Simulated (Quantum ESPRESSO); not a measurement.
# Bands of GaN along high-symmetry lines

A single layer of GaN with a hexagonal cell, flat, a = 3.213 Å in the plane. The bands below were calculated in Quantum ESPRESSO with the PBE functional (a plane-wave cutoff of 980 eV). Dots are the computed points. Zero is the top of the valence band.

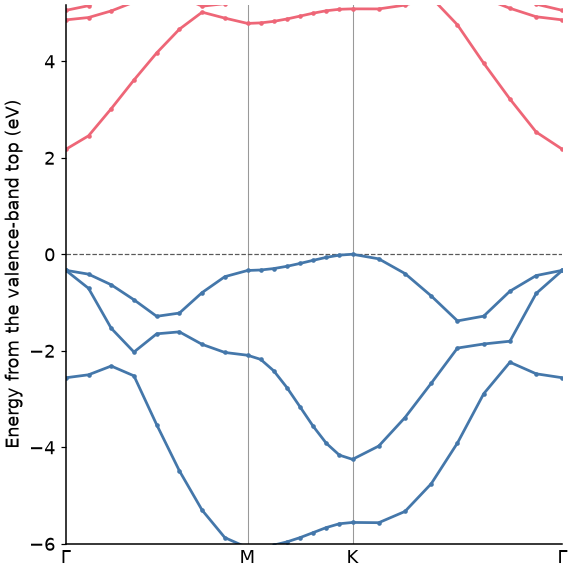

On the lines shown, the highest filled state is at K, the lowest empty one at Γ. That makes an indirect gap of 2.17 eV. Vertical transitions start at 2.51 eV, at Γ. Gaps from PBE tend to fall short of measured ones, often by a third or more.

Wall times in the study that this comes from, which may hold more runs than are used here (Quantum ESPRESSO's pw.x, PBE, GaN, 2 atoms, cutoff 72 Ry), all on 4 MPI ranks of Arm Neoverse V1, shared host:

| run | k-mesh | wall time |
| --- | --- | --- |
| SCF | 12×12×1 | 15 s |
| bands at fixed density | – | 6.4 s |

Each time is that of one step. Some steps read the files of earlier runs, which need not all be listed here.

[This study's Quantum ESPRESSO runs used version 7.5.]
